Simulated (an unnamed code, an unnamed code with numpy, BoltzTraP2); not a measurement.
# LiBeH3 (invented, perovskite type): electron mobility, acoustic against temperature, fitted and tested on a withheld row

System: LiBeH3 (invented, perovskite type), 1 Li, 1 Be and 3 H in the cell, space group Pm-3m. Cell as run: a = 3.156, b = 3.156, c = 3.156 Å, angles 90.0, 90.0, 90.0°, 5 atoms. From the study “What limits the mobility in LiBeH3 (invented, perovskite type)”.

Method: DFT PBEsol, scalar-relativistic, plane waves, PAW (unnamed code). Settings shared by all rows: cutoff 420 eV. The relaxation-time mobilities include in-scattering, computed again from the inputs after a first pass without it. The continuum model cannot tell whether a carrier traps itself on a few atoms, as holes do in many halides and oxides. Two models stand side by side: the polaron model dresses the carrier and counts polar modes alone, while the relaxation-time model keeps the bare mass and adds acoustic and impurity scattering, so their mobilities need not agree. Hellwarth's formula also reads low where kT is well under the phonon energy, by about 3kT/2ħω. These are closed-form models on parabolic, isotropic bands, good for trends.

Models at n = N_ionised = 1e16 cm^-3; no intervalley or optical deformation scattering.

Results; the value marked ? is withheld:

```tsv
temperature (K)	electron mobility, acoustic (cm²/Vs)
100	13200
150	7180
200	4670
300	2540
400	?
500	1180
700	713
```

Fit the rows given and predict the electron mobility, acoustic at temperature = 400 K.

**Law.** Phonon-limited mobilities often follow a power of the temperature over a limited range, a straight line of ln μ against ln T. Only rows from 200 K up are used. In symbols, ln μ = c0 + c1 ln T, with electron mobility, acoustic in cm²/Vs.

**Fit.** Least squares on 4 rows: the means are 5.94195 for ln T and 7.4829 for ln μ; the sums about the means are Sxx = 0.916402 and Sxy = -1.37486. So c1 = Sxy/Sxx = -1.5003 and c0 = 7.4829 − c1 × 5.94195 = 16.397.

```tsv
temperature (K)	ln T	ln μ	computed	fit	computed − fit
200	5.2983	8.4489	4670	4665.5	4.5
300	5.7038	7.8399	2540	2539.2	0.8
500	6.2146	7.0733	1180	1180.0	0.0
700	6.5511	6.5695	713	712.2	0.8
```

The exponent is c1 = -1.5, so μ goes as T^-1.5 over this range. This recovers the T^(−3/2) law that the deformation-potential formula has built in.

**Prediction.** At temperature = 400 K, ln T = 5.9915, the fit gives ln μ = 7.4080, so the law predicts 1649.0 cm²/Vs. The computed value is 1650 cm²/Vs, 1.0 above the prediction (0.1 % of it). The row lies between fitted rows, so this is an interpolation.

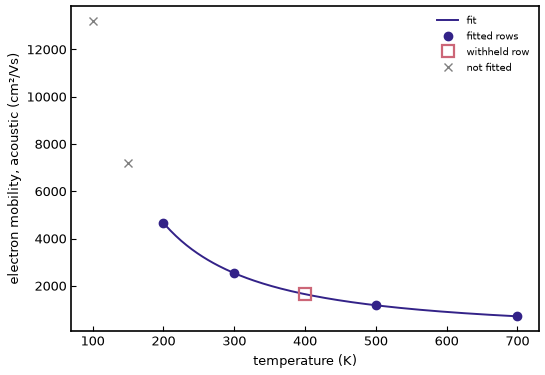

The rows, the fitted law and the withheld row.

Measured cost of this study's runs, whether or not they are used above (PBEsol, LiBeH3, 5 atoms), all on 4 threads of Intel Xeon Platinum 8259CL at 2.50GHz (Skylake/Cascade Lake), shared host:

| program | run | k-mesh | cutoff | dense mesh | runs | wall time |
| --- | --- | --- | --- | --- | --- | --- |
| unnamed code | SCF | 6×6×6 | 420 eV | – | 1 | 4.4 s |
| unnamed code | cell relaxation | 6×6×6 | 420 eV | – | 1 | 1.8 s |
| unnamed code | cell relaxation | 8×8×8 | 420 eV | – | 2 | 0.84 to 1.4 s each |
| unnamed code | SCF | 8×8×8 | 420 eV | – | 3 | 0.51 to 1.3 s each |
| unnamed code | SCF, dense-mesh levels and bands, from a saved state | 8×8×8 | 420 eV | 16×16×16 | 1 | 1.2 s |
| unnamed code | SCF and states at listed k-points, from a saved state | 8×8×8 | 420 eV | – | 1 | 0.9 s |
| BoltzTraP2 | BoltzTraP2 interpolation and integration | – | – | 16×16×16 | 1 | 9.3 s |
| unnamed code | SCF and states at listed k-points | 8×8×8 | 420 eV | – | 6 | 0.59 to 0.82 s each |
| unnamed code | DFPT phonons | 8×8×8 | 420 eV | – | 1 | 7.8 s |

[Launcher and loader lines and one remark on files are left out of these logs.]

[Logs are printed without paths, hosts, clocks, repeated set-up lines and the standing remarks that a program may print on its own settings, such as how far it seeks lower states.]

[Hosts, paths, dates, database ids (printed as entryN), source tags and the programs' standing remarks are cut or masked in the printed files.]
